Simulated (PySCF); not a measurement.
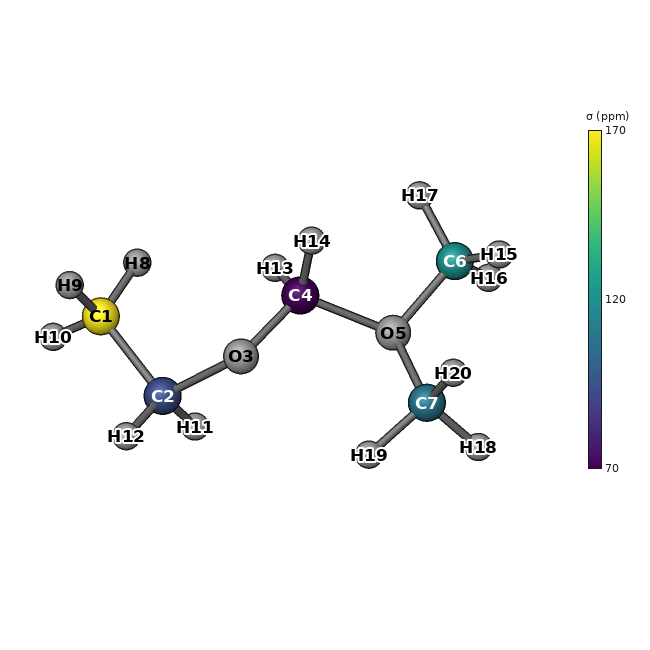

Atoms are coloured by their isotropic NMR shieldings (C only, the others grey). The species has charge +1 and is a spin singlet. Geometry: a frame of a GFN2-xTB molecular-dynamics simulation, not a minimum. Method: GIAO PBE0/pcSseg-1 NMR shielding, non-relativistic, gas phase (PySCF 2.14.0).

Give the isotropic NMR shieldings of the C atoms atom by atom.

| atom | σ (ppm) |
| --- | --- |
| C1 | 169.1 |
| C2 | 93.6 |
| C4 | 71.1 |
| C6 | 120.4 |
| C7 | 109.2 |

Cost: the PBE0/pcSseg-1 NMR shielding run behind this (20 atoms in its input) took 15 s of wall time on one thread of Intel Xeon 6975P-C, with a peak memory of 0.85 GiB. The host was shared with other jobs.
